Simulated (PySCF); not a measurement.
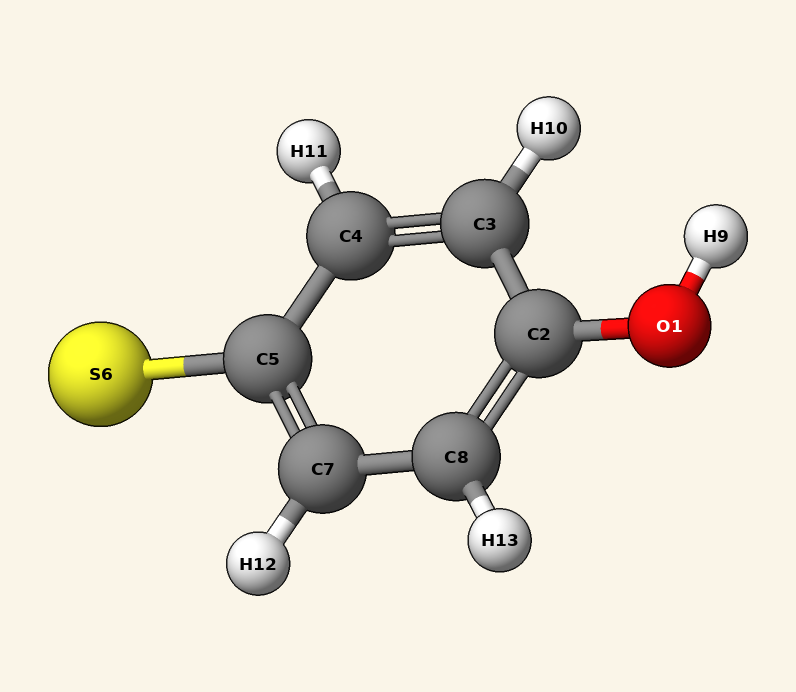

Charge 0, doublet. The computed structure is the end point of a GFN2-xTB optimisation. No frequency run is at hand to confirm it as a minimum. Computed with UKS B3LYP, pcH-1 on C H O S, non-relativistic (PySCF 2.14.0). The run warned: orbitally degenerate or nearly so: second-order g, spin-orbit hyperfine and D do not apply. Fermi-contact and spin-dipolar terms alone, no spin-orbit part.

Which nucleus has the largest dipolar (anisotropic) hyperfine coupling?

33S at S6: principal values −66.1, −65.8, 131.9 MHz.

List the isotropic and dipolar parts for the nuclei with the largest dipolar parts, one of each equivalent set.

| atom | isotope | a_iso (MHz) | dipolar part (MHz) |
| --- | --- | --- | --- |
| S6 | 33S | 14.5 | −66.1, −65.8, 131.9 |
| C2 | 13C | 14.7 | −14.9, −14.0, 28.9 |
| C4 | 13C | 10.9 | −11.9, −11.5, 23.4 |
| C7 | 13C | 9.8 | −10.7, −10.3, 21.0 |
| O1 | 17O | −6.2 | −19.9, 9.7, 10.2 |
| C8 | 13C | −12.3 | −7.7, 3.5, 4.2 |
| C3 | 13C | −12.6 | −7.4, 3.2, 4.1 |
| H9 | 1H | −3.9 | −3.9, −2.5, 6.4 |

Time and hardware: the PySCF run behind this (13 atoms in its input) took 56 s of wall time on one thread of Arm Neoverse V2, with a peak memory of 0.95 GiB. The host was shared, so the time is rough.
